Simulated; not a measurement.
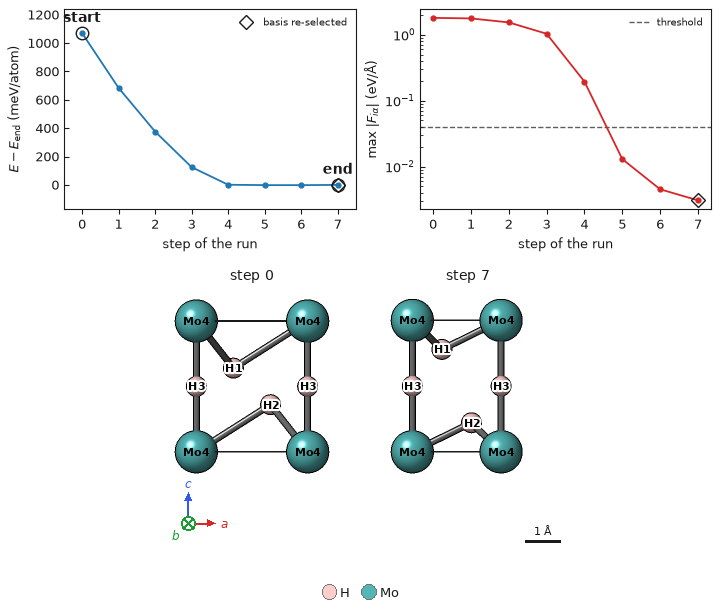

First and last geometry of a relaxation of solid MoH$_{3}$ (a generated structure, set up in P-3m1) (coarse preliminary run), with the history of the run. The picture is a ball-and-stick view of the cell of the calculation, seen along the b axis.

The calculation used an electronic-structure code, DFT PBE, scalar-relativistic, plane waves, PAW.

Input file:
```yaml
crystal:
  lattice:
    - [3.68897488, 0.0, 0.0]
    - [-1.84448744, 3.19474596, 0.0]
    - [0.0, 0.0, 3.75356451]
  atoms:
    - { symbol: H, position: [0.33333333, 0.66666667, 0.63973878] }
    - { symbol: H, position: [0.66666667, 0.33333333, 0.36026122] }
    - { symbol: H, position: [0.0, 0.0, 0.5] }
    - { symbol: Mo, position: [0.0, 0.0, 0.0] }
basis:
  ecutwfc: 420
kpoints:
  mp_grid: { grid: [6, 6, 4] }
hamiltonian:
  xc: pbe
scf:
  occupations: { method: gaussian, width: 0.1 }
  lower_state_search: "off"
output:
  forces: true
  stress: true
  eigenvalues: true
relax:
  adjacent_minimum: "off"
  f_tol: 0.04
  max_steps: 70
  cell: { stress_tol: 0.4 }
```

Command:
```bash
dft run input.yaml --threads 1 --pin off --max-ram 2560MiB --backend cpu --events-out ev --progress --plain --runs-dir out
```

**Did the run converge, and what did it change?**

It converged. The energy falls by 1071 meV per atom in 6 accepted moves (7 points after the start). Largest force component: 1.8 eV/Å at the start, 0.0031 eV/Å at the end. Pressure: −28.51 GPa at the start and 0.00 GPa at the end. At 1 point the geometry stayed and the basis and grid were re-selected for the new cell (energy shift of 1.7 meV per atom at most each time). The largest moves relative to the cell, 0.53 Å, are those of H1 and H2. H2 goes along −c. Mo stays in place. Cell: a = b 3.689 → 2.941 Å (−20.3 %), c 3.754 → 3.772 Å (+0.5 %). Volume −36.1 %. Some distances before and after: Mo4–Mo4 3.689 → 2.941 Å, H1–Mo4 2.523 → 1.891 Å, H3–Mo4 1.877 → 1.886 Å. The space group stays P-3m1 (No. 164).

```csv
step,"E − E(0), meV/atom","largest force component, eV/Å","pressure, GPa","volume, Å³/atom",note
0,0.00,1.8004,-28.51,11.059,
1,-386.63,1.7665,-27.81,9.645,
2,-694.71,1.5370,-24.17,8.549,
3,-945.47,1.0339,-17.32,7.751,
4,-1069.49,0.1946,-1.69,7.060,
5,-1072.26,0.0130,0.47,7.040,
6,-1072.30,0.0045,0.11,7.064,
7,-1070.56,0.0031,0.00,7.064,"same geometry, new basis"
```

Limits of the set-up: the k-point mesh may be coarse for a cell with partly filled bands.

Timing: the PBE cell relaxation behind this (4 atoms in its input) took 4.6 s of wall time on one thread of AMD EPYC 9R14 (Zen 4), with a peak memory of 0.36 GiB. The host was shared, and the program was a development build.
